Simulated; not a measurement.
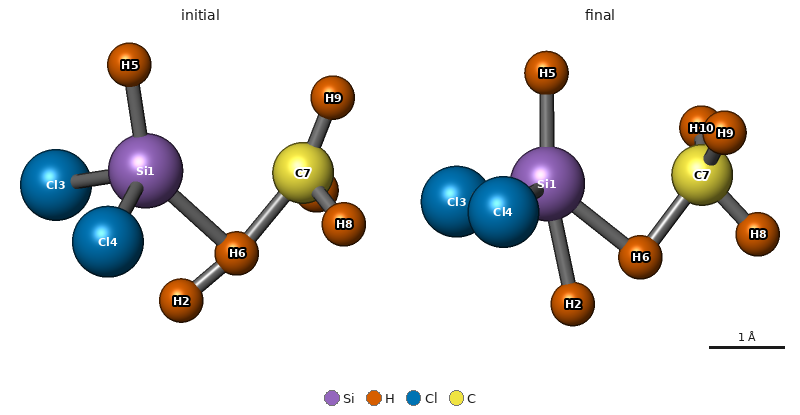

The structure of CH6Cl2Si (coarse preliminary run) before (left) and after (right) a saddle-point search, at one scale.

The picture is a ball-and-stick view, seen at a tilt.

The reaction that was planned forms Si1–C7, H2–H6 and breaks Si1–H2, H6–C7 (atoms numbered from 1 in input order).

Theory: RKS PBE0-D4/def2-SVP.

Input file:
```yaml
crystal:
  periodic: [false, false, false]
  atoms:
    - {symbol: Si, position_ang: [-0.401432, -0.877137, -0.288963]}
    - {symbol: H, position_ang: [1.332882, -0.727445, 0.421974]}
    - {symbol: Cl, position_ang: [0.659611, -1.587405, -1.909923]}
    - {symbol: Cl, position_ang: [-0.661933, -2.069490, 1.374609]}
    - {symbol: H, position_ang: [-1.785765, -0.826417, -0.839695]}
    - {symbol: H, position_ang: [0.850253, 0.124050, 0.364360]}
    - {symbol: C, position_ang: [-0.024756, 1.209331, 0.168123]}
    - {symbol: H, position_ang: [0.183670, 1.364383, 1.239883]}
    - {symbol: H, position_ang: [-0.941226, 1.779230, -0.072517]}
    - {symbol: H, position_ang: [0.788795, 1.611000, -0.457751]}
basis:
  gaussian: {orbitals: def2-SVP}
hamiltonian: {xc: pbe0, dispersion: d4}
saddle:
  f_tol: 0.04
  max_steps: 70
  order_check: false
  mode_guess:
    - [-0.7487, 0.8824, -0.1673]
    - [0.4301, 0.9481, 0.3193]
    - [0.0000, 0.0000, 0.0000]
    - [0.0000, 0.0000, 0.0000]
    - [0.0000, 0.0000, 0.0000]
    - [1.1138, -1.6394, 0.1982]
    - [-0.7952, -0.1911, -0.3501]
    - [0.0000, 0.0000, 0.0000]
    - [0.0000, 0.0000, 0.0000]
    - [0.0000, 0.0000, 0.0000]
```

### What changed between the two?

The search converged after 32 steps with a largest force component of 0.00091 eV/Å and a curvature of −15.23 eV/Å² along the mode that it followed. The atom that moves furthest after the best rigid fit is H10 (0.88 Å). By element the largest moves are H 0.88 Å, Cl 0.42 Å, Si 0.20 Å, C 0.03 Å. Some distances before and after: Si1–H2 1.880 → 1.663 Å, H2–H6 0.980 → 1.116 Å, Si1–H6 1.731 → 1.619 Å, Si1–Cl3 2.063 → 2.082 Å. Among the angles between lasting bonds that change: H5–Si1–H6 142.3° → 128.7°, Cl3–Si1–H6 97.1° → 104.9°, Cl3–Si1–Cl4 120.0° → 124.4°.

The run behind this (10 atoms in its input) took 1.8 min of wall time on 4 threads (processor not recorded). The program was a development build.
